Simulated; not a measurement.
# Scatterers in a linear Hf chain, part 5 of 5

Aim: how strongly do single defects scatter electrons in this chain?

DFT PBE, plane waves, PAW; relaxation of a chain's period (the session's first sound run).

So far. Step 6 (Relaxing the junction, 12 atoms, defect one Hf replaced …): The largest force component on a free atom ends at 0.004 eV/Å, under the limit of 0.03. W ends nearest to Hf at 2.34 Å and Hf at 2.52 Å; its sphere holds +1.01 μB. Step 8 (Relaxation of the scattering region, 13 atoms, defect F …): The largest force component on a free atom ends at 0.014 eV/Å, under the limit of 0.03. F ends nearest to Hf at 2.11 Å and Hf at 2.14 Å.

## (10) A repeat with changed settings

This step: DFT PBE, plane waves, PAW; transmission of a junction in a chain; changed: output.transmission.temperature = 150.0, output.transmission.e_range = [-1, 1], output.transmission.de = 0.02.

System of this step: linear Hf chain, one atom moved sideways, not relaxed. The cell holds 12 atoms: 12 Hf. Its edges and angles: a = 7.500 Å, b = 7.500 Å, c = 31.203 Å, α = 90.0°, β = 90.0°, γ = 90.0°. Regions: held atoms, 8 atoms (8 Hf); free atoms, 4 atoms (4 Hf). Vacuum lies along a and b. The structure's axis is c.

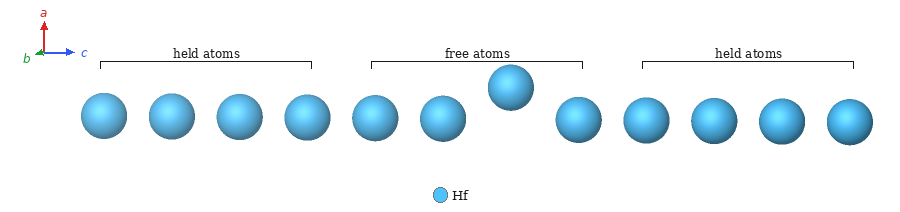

The cell of this step (hafnium blue).

The atoms of the transmission run (one atom moved sideways, not relaxed) are kept and the input is varied, to see whether the result depends on it. The ELF is not written this time.

File input.yaml:

```yaml
crystal:
  lattice:
    - [7.5, 0.0, 0.0]
    - [0.0, 7.5, 0.0]
    - [0.0, 0.0, 31.2029100866]
  atoms:
    - { symbol: Hf, position: [0.5, 0.5, 0.0], spin: 0.06 }
    - { symbol: Hf, position: [0.5, 0.5, 0.083333333], spin: 0.06 }
    - { symbol: Hf, position: [0.5, 0.5, 0.166666667], spin: 0.06 }
    - { symbol: Hf, position: [0.5, 0.5, 0.25], spin: 0.06 }
    - { symbol: Hf, position: [0.5, 0.5, 0.333333333], spin: 0.06 }
    - { symbol: Hf, position: [0.5, 0.5, 0.416666667], spin: 0.06 }
    - { symbol: Hf, position: [0.66, 0.5, 0.5], spin: 0.06 }
    - { symbol: Hf, position: [0.5, 0.5, 0.583333333], spin: 0.06 }
    - { symbol: Hf, position: [0.5, 0.5, 0.666666667], spin: 0.06 }
    - { symbol: Hf, position: [0.5, 0.5, 0.75], spin: 0.06 }
    - { symbol: Hf, position: [0.5, 0.5, 0.833333333], spin: 0.06 }
    - { symbol: Hf, position: [0.5, 0.5, 0.916666667], spin: 0.06 }
magnetization:
  spin_polarized: true
kpoints:
  mp_grid: { grid: [1, 1, 4] }
scf:
  occupations: { method: fermi_dirac, width: 0.05 }
hamiltonian:
  xc: pbe
output:
  transmission:
    e_range: [-1, 1]
    de: 0.02
    kmesh: [1, 1]
    reduced_basis: true
    leads: [[11, 0]]
    temperature: 150.0
  dos: { projected: true, e_range: [-4, 3] }
  write_potential: true
  write_density: true
  volumetric_format: npy
```

On the command line:

```sh
$ dft run input.yaml --threads 4 --pin off --max-ram 8192MiB --backend cpu --events-out ev --progress --plain --runs-dir out
```

Numbers of over 12 decimals in the logs are rounded to 6 here.

The log of the run:

```text
[...]
Crystal: 12 atoms, lattice volume = 1755.164 Å³
Basis set: ecut = 420 eV, 34361 PW (Γ)
Bands: 188, of which v1, the nominal top of the filled ones, is band 156 counted from 1 (155 counted from 0)
Symmetry: 4 space group operations
[...]
k-points: 3 of 4
[...]
Starting moments: Σ|m| = 0.72 μB on 12 of 12 sites
[...]
SCF iter   1: F=—  HF=-188605.018137 eV  |F-HF|=—  |Δ(HF+E_count)|=         —  Δρ=1.47e-2 (↑1.45e-2 ↓1.47e-2)  dr2=2.67e1  dr2_m=2.82e-3  M=0.244 μB ∫|m|=0.245 μB  β_m=0.30  ethr=3.10e-3  ⟨swp⟩=6.3  Hψ=4046  notcnv=0
[...]
SCF iter  40: F=-188605.953440 eV  HF=-188605.953440 eV  |F-HF|=3.49e-10  |Δ(HF+E_count)|=   1.71e-8  Δρ=2.14e-7 (↑2.14e-7 ↓2.14e-7)  dr2=2.20e-9  dr2_m=6.09e-10  M=3.430 μB ∫|m|=4.708 μB  ethr=1.00e-12  ⟨swp⟩=4.0  Hψ=3300  notcnv=0
SCF 1 converged in 40 iterations: F = -188605.953440 eV  dr2 = 2.20e-9
[...]
transmission: 80 of 480 steps passed
transmission: 120 of 480 steps passed
[...]
transmission: 480 of 480 steps passed
[...]
SCF converged after 40 iterations
Magnetization: 3.4295 μB (157.7148 up, 154.2852 down)
Absolute magnetization: 4.7400 μB (∫|ρ↑−ρ↓|, with the PAW one-centre terms)
[...]
Per-site moments (μB) at R_I (Å): [(-0.00498044, 1.072600), (0.131036, 1.072600), (0.036601, 1.072600), (0.078938, 1.072600), (-0.015783, 1.072600), (0.116301, 1.072600), (0.723871, 1.181311), (0.116301, 1.072600), (-0.015783, 1.072600), (0.078938, 1.072600), (0.036601, 1.072600), (0.131036, 1.072600)]
Free energy (F): -188605.953440 eV
[...]
Internal energy: -188605.709384 eV  (E = F + TS)
E sigma→0 (E₀):  -188605.831412 eV
Entropy (-TS):   -0.244055 eV (-20.338 meV/atom)
Fermi energy:    0.364023 eV
[...]
--- Band table (eV; the first three rows and the last of 6) ---
  k-point 0 ↑: bands = [... 152 lower, -0.0838, -0.0037, 0.0740, 0.2196, 0.2649, 0.3253, 0.3902, 0.4307, ... 28 higher]
  k-point 1 ↑: bands = [... 152 lower, -0.0538, 0.0959, 0.1580, 0.2131, 0.3011, 0.3369, 0.4179, 0.4910, ... 28 higher]
  k-point 2 ↑: bands = [... 152 lower, -0.0078, 0.0225, 0.2237, 0.3182, 0.3194, 0.3761, 0.4631, 0.5114, ... 28 higher]
  k-point 2 ↓: bands = [... 152 lower, 0.1179, 0.4544, 0.4650, 0.4959, 0.5386, 0.5911, 0.6182, 0.6541, ... 28 higher]
--- Transmission ---
  basis      : 497 plane waves across, 40 finite elements along
  points     : 1, standing for a mesh of 1 x 1
[...]
channels       : 5.000000e0 up, 4.000000e0 down
    conductance    : none, the energies end too early or step too widely for 150 K: set another output.transmission.e_range or a lower de, or, where they end at an eighth of basis.ecutwfc, a higher one
  junction   : crystal 0 to crystal 0, 0.60 to 29.20 Å
    transmission   : 2.886071e0 up, 2.170499e0 down
[...]
```

Run time: 3.1 min. Hardware: 4 threads of AMD EPYC 9R45, shared host; peak memory 5.5 GiB; 11 min of CPU time.

Numbers from this step:

```yaml
energy_at_zero_smearing: -188605.8314 eV
total_moment: 3.430 μB
absolute_moment: 4.740 μB
transmission_at_the_energy_nearest_the_fermi_level_spin_up: 2.886
transmission_at_the_energy_nearest_the_fermi_level_spin_down: 2.170
```

The transmission by energy, zero at the Fermi level:

```csv
energy (eV),spin up,spin down
-1.000,1.80,1.07
-0.800,2.65,1.20
-0.600,3.69,1.43
-0.560,3.73,1.48
-0.400,3.50,1.65
-0.200,3.13,1.85
0.000,2.89,2.17
0.200,3.68,3.48
0.400,4.12,3.84
0.600,4.10,4.13
0.660,4.24,4.21
0.680,4.22,4.23
0.740,4.02,4.12
0.800,3.85,4.26
1.000,3.38,4.23
```

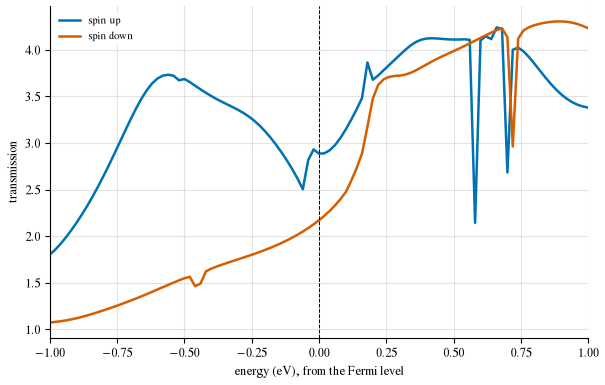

Transmission against energy.

The open channels of the lead by energy, zero at the Fermi level:

```
energy (eV)  spin up  spin down
     -1.000        4          3
     -0.800        4          4
     -0.600        4          4
     -0.400        4          4
     -0.200        4          4
      0.000        5          4
      0.200        6          6
      0.400        6          6
      0.600        6          6
      0.800        6          6
      1.000        6          6
```

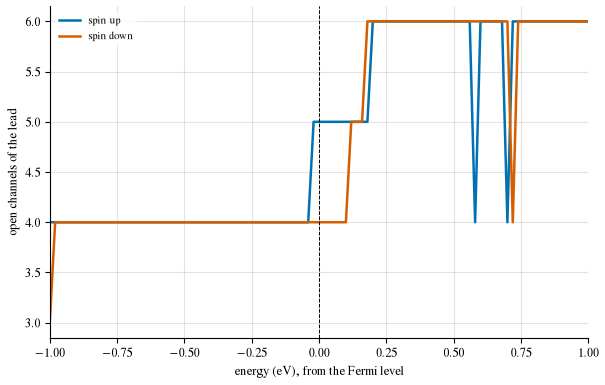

Open channels of the lead, plotted against energy.

It took 3.1 min against 2.8 min for the run it varies; the program gives no conductance for this window, step and temperature, so that result is lost.

Side by side:

| quantity | this run | the run it varies | difference |
| --- | --- | --- | --- |
| transmission at the energy nearest the Fermi level, spin up | 2.8861 | 2.8913 | -0.00518 |
| transmission at the energy nearest the Fermi level, spin down | 2.1705 | 2.1592 | 0.0113 |

## (11) Results

| Item | Value |
| --- | --- |
| conductance of the perfect wire | 4.49 G₀ |
| conductance, one atom moved sideways, not relaxed | 2.53 G₀ |
| thermopower, one atom moved sideways, not relaxed | -6.61 μV/K |

Summed over the computed window, 61 % of the lead's open channels pass the defect; the conductance at 300 K is 2.53 G₀. With one atom moved sideways, not relaxed, 57 % of the conductance of that run's own lead (4.42 G₀) is left. The transmission with one Hf replaced by W was not obtained (refused). The transmission with F placed at the side, bridge site was not obtained (refused). Transport is coherent and elastic here: the atoms are frozen, so scattering by vibrations plays no part. With F placed at the side, bridge site several atoms of the wire itself moved far in the relaxation, so the changed stretch between the held leads may scatter as well as the defect. Adsorbates are named by the site where they were placed; the distances after each relaxation show where they ended. The free region is short: held atoms still bear up to 0.7 eV/Å after a relaxation, and in that cell it isn't centred on the defect. Spin-orbit coupling is left out, which matters for the bands of heavy atoms. No search over magnetic orders was made; another may lie lower. In 2 runs the program finds the step of the lead's Hamiltonian too large, so longer leads may change the transmission. One term of the program's error estimate for a conductance, of a junction or of the perfect wire, reaches 15 % in this session. For the perfect chain only parallel moments were started; its antiparallel and spiral orders were not tested. The lead's cell of one atom keeps the chain straight and evenly spaced; a zigzag or dimerised form may lie lower.

[Logs are printed without paths, hosts, clocks, repeated set-up lines and the standing remarks that a program may print on its own settings, such as how far it seeks lower states.]

[Hosts, paths, dates, database ids (printed as entryN), source tags and the programs' standing remarks are cut or masked in the printed files.]
